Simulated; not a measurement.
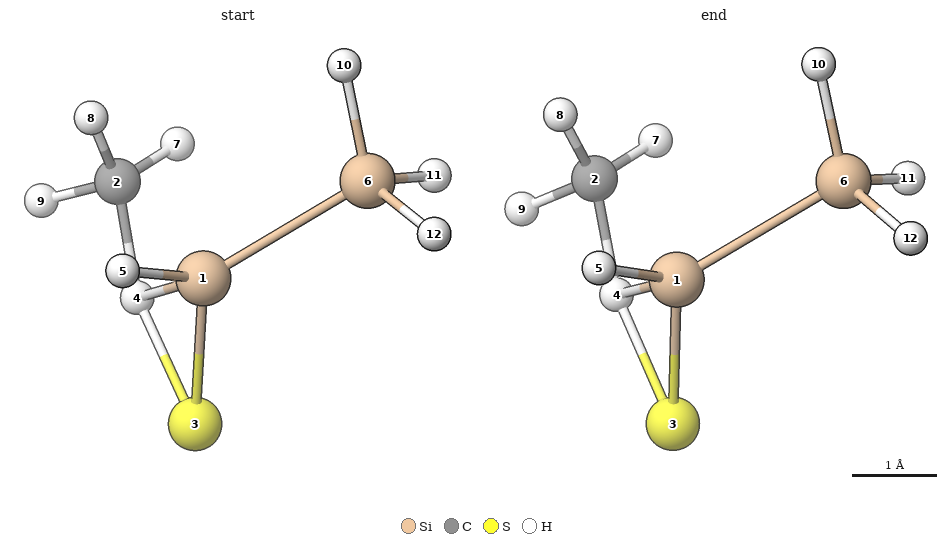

The structure of CH$_{8}$SSi$_{2}$ before (left) and after (right) a constrained relaxation, at one scale.

Style: ball-and-stick. Shown at a tilt.

The reaction that was planned forms C2–H4 and breaks Si1–C2, S3–H4 (atoms numbered from 1 in input order).

Method: RKS PBE0-D4/def2-SVP.

Input file:
```yaml
crystal:
  periodic: [false, false, false]
  atoms:
    - {symbol: Si, position_ang: [-0.055700, -0.219300, -0.942300]}
    - {symbol: C, position_ang: [0.852800, 1.359900, 0.199500]}
    - {symbol: S, position_ang: [1.761900, -0.881900, -1.693200]}
    - {symbol: H, position_ang: [1.592800, 0.493100, -0.644000]}
    - {symbol: H, position_ang: [-0.860300, 0.577500, -1.873500]}
    - {symbol: Si, position_ang: [-1.273400, -1.398700, 0.630500]}
    - {symbol: H, position_ang: [1.082400, 1.006000, 1.199600]}
    - {symbol: H, position_ang: [-0.060700, 1.945900, 0.255600]}
    - {symbol: H, position_ang: [1.610400, 2.091700, -0.095400]}
    - {symbol: H, position_ang: [-2.233800, -0.520800, 1.308300]}
    - {symbol: H, position_ang: [-0.404600, -1.964900, 1.663000]}
    - {symbol: H, position_ang: [-2.011800, -2.488300, -0.008100]}
basis:
  gaussian: {orbitals: def2-SVP}
hamiltonian: {xc: pbe0, dispersion: d4}
relax: {f_tol: 0.04, max_steps: 150, escape_saddle: false, constraints: [{distance: [1, 3]}, {distance: [0, 1]}, {distance: [2, 3]}]}
```

Command:
```bash
dft run in.yaml --threads 4 --pin off --events-out ev --progress --plain --max-ram 9574MiB
```

What changed between the two?

Answer. The largest move after the best rigid fit is that of H9, 0.11 Å. Largest moves by element: H 0.11 Å, C 0.04 Å, S 0.04 Å, Si 0.04 Å. Among the contacts that change: Si1–H4 1.820 → 1.733 Å, Si1–Si6 2.312 → 2.347 Å, Si1–H5 1.466 → 1.498 Å, Si6–H11 1.463 → 1.493 Å. Bond angles that change, for instance: S3–Si1–H5 115.1° → 119.6°, H4–Si1–H5 112.9° → 117.0°, H5–Si1–Si6 114.8° → 111.8°. Over 3 geometry steps the energy falls by 0.136 eV. Largest force component left free by the constraints: 1.1 eV/Å at the start, 0.032 eV/Å at the end.

The PBE0-D4/def2-SVP run behind this (12 atoms in its input) took 7 s on 4 threads of Arm Neoverse V2. The host was shared, so the time is rough. The program was a development build.
